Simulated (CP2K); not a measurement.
# CH3NaO (SMILES C[O][Na]) at PM6

What is the vertical singlet–triplet gap of CH3NaO at PM6? 

The calculation is run with CP2K 2026.2.

2 further runs of the same task are left out: 2 set aside as unsound or not needed.

## (1) Starting point

CH3NaO: 6 atoms, total charge 0, spin state singlet. As SMILES, `C[O][Na]`. The shape comes from GFN2-xTB, which is rough for such elements, and wasn't checked as a minimum.

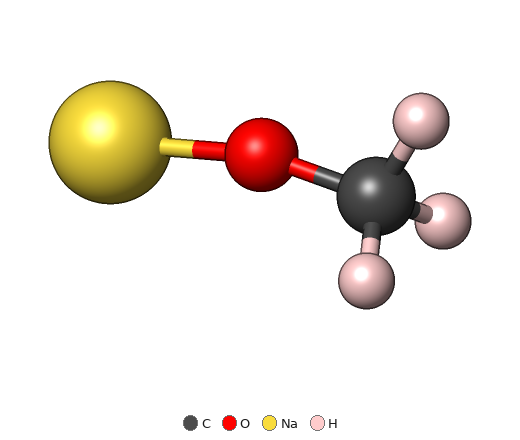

The structure, seen from a chosen angle (carbon dark grey, oxygen red, sodium yellow, hydrogen pink).

## (2) Energy and gradient at PM6

Input file run.inp:

```
&FORCE_EVAL
 METHOD Quickstep
 &DFT
  &QS
   METHOD PM6
   EPS_DEFAULT 1.0E-10
   &SE
    &COULOMB
     CUTOFF [angstrom] 50
     RC_RANGE [angstrom] 0
    &END COULOMB
    &EXCHANGE
     CUTOFF [angstrom] 50
     RC_RANGE [angstrom] 0
    &END EXCHANGE
   &END SE
  &END QS
  &POISSON
   PERIODIC NONE
   POISSON_SOLVER ANALYTIC
  &END POISSON
  &SCF
   SCF_GUESS ATOMIC
   EPS_SCF 1.0E-06
   MAX_SCF 150
   &DIAGONALIZATION
    ALGORITHM STANDARD
   &END DIAGONALIZATION
   &MIXING
    METHOD DIRECT_P_MIXING
    ALPHA 0.4
   &END MIXING
  &END SCF
  &PRINT
   &MOMENTS
    PERIODIC F
    REFERENCE COM
    MAX_MOMENT 1
   &END MOMENTS
   &MO ON
    ENERGIES T
    OCCUPATION_NUMBERS T
    NDIGITS 6
    &EACH
     QS_SCF 0
    &END EACH
    ADD_LAST NUMERIC
   &END MO
   &HIRSHFELD OFF
   &END HIRSHFELD
  &END PRINT
 &END DFT
 &SUBSYS
  &CELL
   ABC 19.8 17.9 17.6
   PERIODIC NONE
  &END CELL
  &COORD
   C     10.962410     8.906175     8.562410
   O      9.766710     9.533455     8.326540
   Na     8.002400     9.921095     8.160310
   H     11.073050     7.978905     7.975370
   H     11.797600     9.570335     8.286480
   H     11.093030     8.637395     9.624630
  &END COORD
 &END SUBSYS
 &PRINT
  &FORCES ON
  &END FORCES
 &END PRINT
&END FORCE_EVAL

&GLOBAL
 PROJECT run
 RUN_TYPE ENERGY_FORCE
 PRINT_LEVEL MEDIUM
&END GLOBAL
```

Launch:

```bash
OMP_NUM_THREADS=1 cp2k.psmp -i run.inp > run.out 2>&1
```

Output:

```text
CP2K| version string:                                       CP2K version 2026.2
[...]
 GLOBAL| Method name                                                        CP2K
[...]
 GLOBAL| Run type                                                   ENERGY_FORCE
[...]
                             - Atoms:                                          6
[...]
                             - Spherical basis functions:                     15
[...]
 Number of electrons:                                                         14
[...]
     1 P_Mix/Diag. 0.40E+00    0.0     0.81057678       -13.3979082475 -1.34E+01
[...]
    15 DIIS/Diag.  0.36E-06    0.0     0.00000059       -16.9137012420 -4.44E-12
  *** SCF run converged in    15 steps ***
  Core-core repulsion energy [eV]:                            517.09212170300111
  Core Hamiltonian energy [eV]:                              -784.48413481705427
  Two-electron integral energy [eV]:                         -385.70640763373967
  Electronic energy [eV]:                                    -977.33733863392411
  Total energy [eV]:                                         -460.24521693092311
  Atomic reference energy [eV]:                               458.49906981209585
  Heat of formation [kcal/mol]:                               -40.26711234560359
[...]
 SE_DIPOLE| Moment [Debye]          5.75888360      -0.88800923       0.41607920
 SE_DIPOLE| Derivative [a.u.]       0.00000000       0.00000000       0.00000000
 ENERGY| Total FORCE_EVAL ( QS ) energy [hartree]            -16.913701241991351
 FORCES| Atomic forces [hartree/bohr]
 FORCES|   Atom     x               y               z               |f|
 FORCES|      1  6.88519198E-04  4.15746322E-03 -1.46493921E-03   4.46145783E-03
 FORCES|      2  4.00122148E-02 -1.72026569E-02  6.80261683E-03   4.40815646E-02
 FORCES|      3 -3.81545626E-02  1.06275026E-02 -4.35062119E-03   3.98452301E-02
 FORCES|      4 -2.54318966E-03 -9.15343744E-04 -2.24202954E-03   3.51174661E-03
 FORCES|      5  2.50299360E-03  2.30420757E-03 -8.73167663E-04   3.51237403E-03
 FORCES|      6 -2.50597543E-03  1.02882731E-03  2.12814079E-03   3.44490663E-03
 FORCES| Sum     1.24900090E-16 -2.49800181E-16  1.94289029E-16
 FORCES| Total atomic force                                       3.40218150E-16
[...]
```

Run time: 0.91 s. Hardware: 1 thread of Intel Xeon 6975P-C (Granite Rapids), shared host; peak memory 0.19 GiB.

## (3) The triplet at the same level

Input file run.inp:

```
&GLOBAL
   PROJECT run
   RUN_TYPE ENERGY_FORCE
   PRINT_LEVEL MEDIUM
&END GLOBAL

&FORCE_EVAL
   METHOD QUICKSTEP
   &DFT
      MULTIPLICITY 3
      UKS T
      &QS
         METHOD PM6
         EPS_DEFAULT 1.0E-10
         &SE
            &COULOMB
               CUTOFF [angstrom] 50
               RC_RANGE [angstrom] 0
            &END COULOMB
            &EXCHANGE
               CUTOFF [angstrom] 50
               RC_RANGE [angstrom] 0
            &END EXCHANGE
         &END SE
      &END QS
      &POISSON
         PERIODIC NONE
         POISSON_SOLVER ANALYTIC
      &END POISSON
      &SCF
         SCF_GUESS ATOMIC
         EPS_SCF 1.0E-06
         MAX_SCF 40
         &OT
            MINIMIZER CG
            PRECONDITIONER FULL_ALL
         &END OT
         &OUTER_SCF
            EPS_SCF 1.0E-06
            MAX_SCF 8
         &END OUTER_SCF
      &END SCF
      &PRINT
         &MOMENTS
            PERIODIC F
            REFERENCE COM
            MAX_MOMENT 1
         &END MOMENTS
         &MO_CUBES
            NLUMO 5
            NHOMO -1
            WRITE_CUBE F
         &END MO_CUBES
         &HIRSHFELD OFF
         &END HIRSHFELD
      &END PRINT
   &END DFT
   &SUBSYS
      &CELL
         ABC 19.8 17.9 17.6
         PERIODIC NONE
      &END CELL
      &COORD
         C     10.962410     8.906175     8.562410
         O      9.766710     9.533455     8.326540
         Na     8.002400     9.921095     8.160310
         H     11.073050     7.978905     7.975370
         H     11.797600     9.570335     8.286480
         H     11.093030     8.637395     9.624630
      &END COORD
   &END SUBSYS
   &PRINT
      &FORCES ON
      &END FORCES
   &END PRINT
&END FORCE_EVAL
```

Launch:

```bash
OMP_NUM_THREADS=1 cp2k.psmp run.inp > run.out
```

Output:

```text
CP2K| version string:                                       CP2K version 2026.2
[...]
 GLOBAL| Method name                                                        CP2K
[...]
 GLOBAL| Run type                                                   ENERGY_FORCE
[...]
                             - Atoms:                                          6
[...]
                             - Spherical basis functions:                     15
[...]
 Number of electrons:                                                          8
[...]
     1 OT CG       0.15E+00    0.0     0.18406344       -14.4181371783 -1.44E+01
[...]
    36 OT CG       0.12E+01    0.0     0.00000079       -16.7819102471 -3.73E-10
  *** SCF run converged in    36 steps ***
  Core-core repulsion energy [eV]:                            517.09212170300111
  Core Hamiltonian energy [eV]:                              -742.44516583239442
  Two-electron integral energy [eV]:                         -462.61191490067199
  Electronic energy [eV]:                                    -973.75112328273042
  Total energy [eV]:                                         -456.65900157972936
  Atomic reference energy [eV]:                               458.49906981209585
  Heat of formation [kcal/mol]:                                42.43298484840321
[...]
 SE_DIPOLE| Moment [Debye]         -2.88801378       1.05025939      -0.38601382
 SE_DIPOLE| Derivative [a.u.]       0.00000000       0.00000000       0.00000000
 *** WARNING in qs_scf_post_se.F:140 :: Printing of MO cube files not ***
 *** implemented for Semi-Empirical method.                           ***
 ENERGY| Total FORCE_EVAL ( QS ) energy [hartree]            -16.781910247155473
 FORCES| Atomic forces [hartree/bohr]
 FORCES|   Atom     x               y               z               |f|
 FORCES|      1 -3.67868828E-03 -1.03017299E-02  4.93488817E-03   1.20004794E-02
 FORCES|      2  7.52476699E-02 -1.63077989E-02  6.56113259E-03   7.72735698E-02
 FORCES|      3 -7.31938300E-02  1.73104311E-02 -7.29707988E-03   7.55660978E-02
 FORCES|      4 -9.95754832E-05 -7.53156665E-04 -6.13920963E-03   6.18603711E-03
 FORCES|      5  1.64179903E-03  6.50988583E-03 -2.77229199E-03   7.26358867E-03
 FORCES|      6  8.26247710E-05  3.54236851E-03  4.71256075E-03   5.89605210E-03
 FORCES| Sum    -1.11022302E-16 -6.24500451E-17  1.45716772E-16
 FORCES| Total atomic force                                       1.93544148E-16
[...]
```

It took 2.6 s on 1 thread of Intel Xeon 6975P-C (Granite Rapids), shared host; peak memory 0.18 GiB.

## (4) Outcome

At PM6:

| quantity | value |
| --- | --- |
| singlet: total energy | -16.91370 Eh |
| singlet: dipole moment | 5.84 D |
| singlet: HOMO energy | -7.81 eV |
| singlet: heat of formation at this unrelaxed shape | -40.3 kcal/mol |
| singlet: largest force on an atom | 2.267 eV/Å |
| triplet: total energy | -16.78191 Eh |
| triplet: dipole moment | 3.10 D |
| triplet: heat of formation at this unrelaxed shape | 42.4 kcal/mol |
| triplet: largest force on an atom | 3.974 eV/Å |
| vertical energy of the triplet above the singlet | 3.586 eV |

In words: At this shape the triplet lies 3.59 eV (83 kcal/mol) above the singlet. The largest force (singlet) is 2.27 eV/Å: the shape isn't a stationary point for this species at this level.
